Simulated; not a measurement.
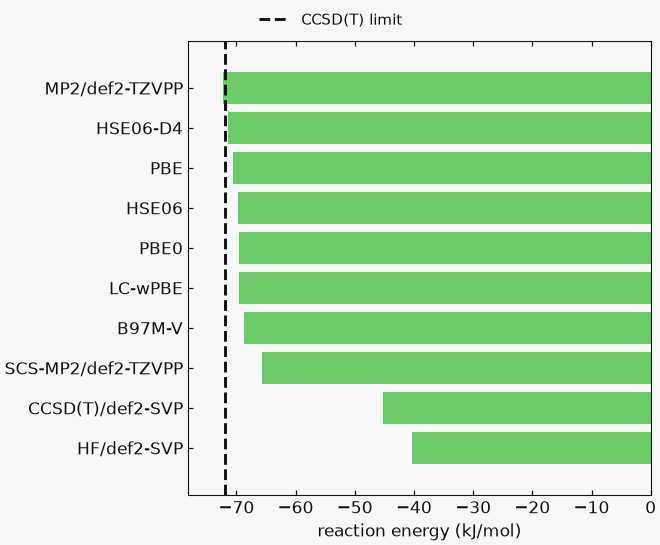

Electronic reaction energy of C₂H₆OZn (CO[CH2][ZnH]) + GaSiNH₆ (N[SiH2][GaH2]) → CH₈GaNSi (C[SiH](N)[GaH2]) + CH₄OZn (O[CH2][ZnH]) (SMILES in brackets) at several levels (functionals in def2-TZVPP unless a basis is named), isolated molecules at PBE0-D4 triple-zeta geometries, minima by their frequencies, no zero-point or thermal terms. The line is frozen-core CCSD(T) at the basis limit (MP2 extrapolated from triple and quadruple zeta, plus CCSD(T) less MP2 in a smaller set). Choice of cores on heavy atoms: Zn/Cu 3s3p. No dispersion term is added to PBE, HSE06, PBE0 and LC-wPBE. The distance of MP2/def2-TZVPP, SCS-MP2/def2-TZVPP, CCSD(T)/def2-SVP and HF/def2-SVP to the limit includes basis error. The limit lies 4.9 kJ/mol from CCSD(T)/def2-TZVPP, so the line itself is uncertain by a part of that.

**What range do the values span, the line included?**

From −72.3 kJ/mol (MP2/def2-TZVPP) to −40.4 kJ/mol (HF/def2-SVP).

**What do zero-point energy and temperature add?**

Zero-point change 2.2 kJ/mol; at 298.15 K and 1 bar the CCSD(T) limit plus thermal terms gives an enthalpy of reaction of −68.3 and a free energy of −70.5 kJ/mol (harmonic PBE0-D4 modes, ideal gas).

Known limits of this run: no scalar relativity up to krypton; outer-core shells are correlated without core-valence functions, which makes the correlated values less sure; one conformer of each flexible molecule.
